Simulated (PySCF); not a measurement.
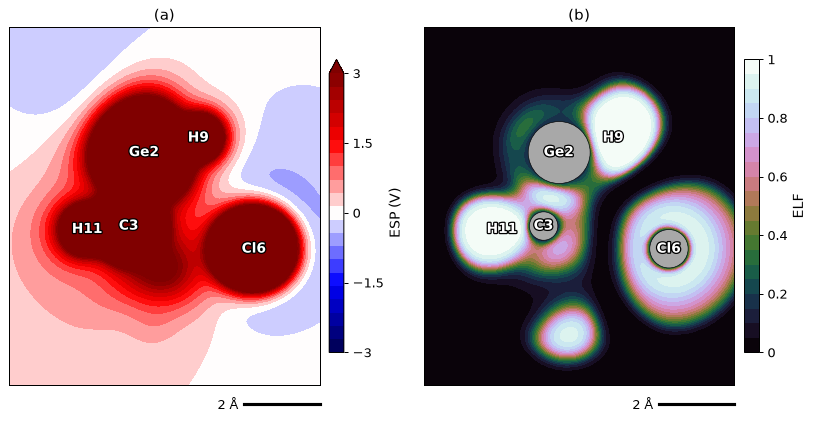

The picture shows: C2H7Cl3GeSi (SMILES [Cl][GeH2][CH2][SiH2]C(Cl)Cl). (a) molecular electrostatic potential; (b) ELF on the plane of atoms Ge2, C3 and H11. Grey discs cover the atomic cores in the ELF map.

Geometry: GFN2-xTB.

These are results of PySCF, CAM-B3LYP/def2-SVPD, SCF density, gas phase, not measurements.

The calculation's input:

```
{"job": {"kind": "uv", "xc": "CAM-B3LYP", "basis": "def2-SVPD", "nstates": 8, "ntriplets": 3}, "charge": 0, "multiplicity": 1}
Cl     2.061095     2.196173    -0.608941
Ge     1.751360     0.551096     0.659138
C      0.840019    -0.910123    -0.342082
Si    -0.860116    -0.541242    -1.079495
C     -1.901269     0.297932     0.308494
Cl    -1.747550    -0.637140     1.809190
Cl    -1.296386     1.941865     0.579196
H      3.135590     0.044918     1.035164
H      1.095014     1.007857     1.934413
H      0.766323    -1.761039     0.334266
H      1.515507    -1.204918    -1.145767
H     -1.563345    -1.781789    -1.417826
H     -0.831619     0.415297    -2.184934
H     -2.965299     0.380640     0.097017
```

Launched as:

```sh
OMP_NUM_THREADS=1 python probes_run.py task.json out
```

What do the fields say about this system?

- The section cuts through Ge, C, Cl and H sites.
- C–Ge (1.99 Å): the ELF peaks at about 0.90 in the valence shell of C, 0.7 Å from its nucleus, and is about 0.70 at the midpoint.
- C–H (1.09 Å): the ELF climbs to about 1 towards the hydrogen, as it does in any bond to H: a covalent bond by its length.
- Ge–H (1.51 Å): the ELF climbs to about 1 towards the hydrogen.
- The ELF also peaks beside Cl6, away from the bonds: lone-pair regions.
- Outside the dense part of the molecule the potential is most negative (−0.5 V) near Cl6.

Run time: the TDDFT CAM-B3LYP/def2-SVPD run behind this (14 atoms in its input) took 39 s of wall time on one thread of AMD EPYC 9R45, with a peak memory of 1.1 GiB. The host was shared, so the time is rough.
